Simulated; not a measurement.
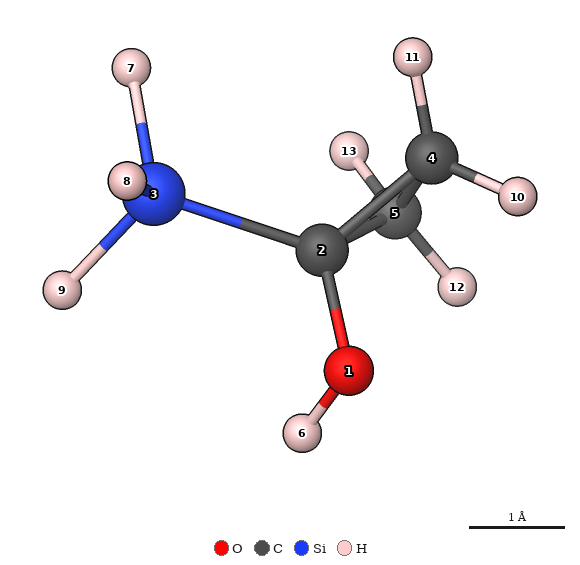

This is the input geometry for a relaxation of C3H8OSi. Style: ball-and-stick. Shown at a tilt.

The start comes from PBE-D4/def2-SVP.

These are results of an electronic-structure code, RKS PBE0-D4/def2-TZVP, not measurements.

Input file:
```yaml
crystal:
  periodic: [false, false, false]
  atoms:
    - {symbol: O, position_ang: [-1.640752, 0.646551, -0.339877]}
    - {symbol: C, position_ang: [-0.337685, 0.136127, -0.124114]}
    - {symbol: Si, position_ang: [-0.142821, -0.798433, 1.510992]}
    - {symbol: C, position_ang: [0.330400, -0.372613, -1.379925]}
    - {symbol: C, position_ang: [0.825101, 0.903057, -0.743972]}
    - {symbol: H, position_ang: [-1.762822, 1.381375, 0.292043]}
    - {symbol: H, position_ang: [1.280753, -1.261134, 1.689162]}
    - {symbol: H, position_ang: [-1.059232, -1.989936, 1.557103]}
    - {symbol: H, position_ang: [-0.503483, 0.120753, 2.651432]}
    - {symbol: H, position_ang: [-0.278500, -0.276875, -2.292666]}
    - {symbol: H, position_ang: [0.953003, -1.280304, -1.331591]}
    - {symbol: H, position_ang: [0.554677, 1.848588, -1.240184]}
    - {symbol: H, position_ang: [1.801860, 0.908143, -0.233303]}
basis:
  gaussian: {orbitals: def2-TZVP}
hamiltonian: {xc: pbe0, dispersion: d4}
relax: {f_tol: 0.005, max_steps: 150}
```

Launched with:
```bash
dft run in.yaml --threads 4 --pin off --events-out ev --progress --plain --max-ram 10444MiB
```

**Predict the outcome.**

After 5 accepted moves (6 points after the start) the energy has fallen by 0.057 eV. Largest force component: 0.57 eV/Å at the start, 0.0047 eV/Å at the end. The line search rejected the trial step at point 5 of the run, counted from 0. H7 moves most after the best rigid fit: 0.059 Å. By element the largest moves are H 0.059 Å, C 0.028 Å, Si 0.016 Å, O 0.011 Å. Among the contacts that change: C2–Si3 1.893 → 1.870 Å, Si3–H7 1.507 → 1.489 Å, C4–H10 1.101 → 1.083 Å, Si3–H8 1.504 → 1.486 Å. Cost: 18 s on 4 threads of Intel Xeon Platinum 8488C (shared host).

Step by step:

```json
{"step": "0", "E − E(0), eV": "0.0000", "largest force component, eV/Å": "0.5655", "note": ""}
{"step": "1", "E − E(0), eV": "-0.0505", "largest force component, eV/Å": "0.1693", "note": ""}
{"step": "2", "E − E(0), eV": "-0.0564", "largest force component, eV/Å": "0.0341", "note": ""}
{"step": "3", "E − E(0), eV": "-0.0565", "largest force component, eV/Å": "0.0198", "note": ""}
{"step": "4", "E − E(0), eV": "-0.0566", "largest force component, eV/Å": "0.0177", "note": ""}
{"step": "5", "E − E(0), eV": "-0.0566", "largest force component, eV/Å": "0.0147", "note": "rejected"}
{"step": "6", "E − E(0), eV": "-0.0566", "largest force component, eV/Å": "0.0047", "note": ""}
```

Final geometry:

```xyz
13

O    -1.6311    0.6520   -0.3428
C    -0.3417    0.1308   -0.1164
Si   -0.1387   -0.7944    1.4958
C     0.3231   -0.3728   -1.3593
C     0.8109    0.8897   -0.7245
H    -1.7577    1.3995    0.2488
H     1.2758   -1.2362    1.6355
H    -1.0347   -1.9786    1.5461
H    -0.4797    0.1076    2.6319
H    -0.2652   -0.2777   -2.2634
H     0.9383   -1.2628   -1.3034
H     0.5530    1.8201   -1.2161
H     1.7683    0.8882   -0.2170
```

After the run, drawn alike:

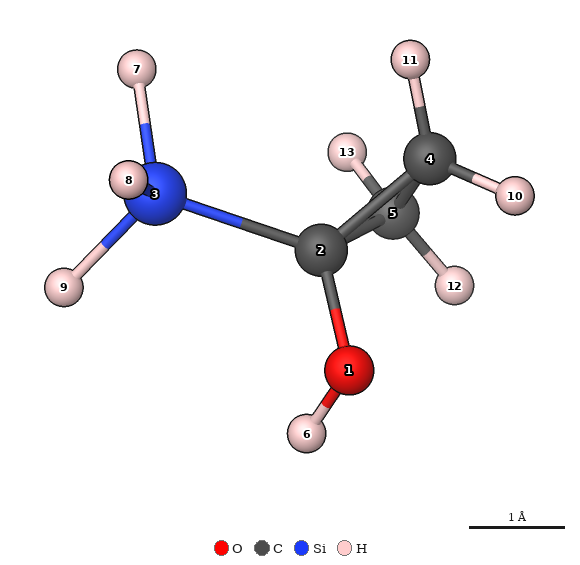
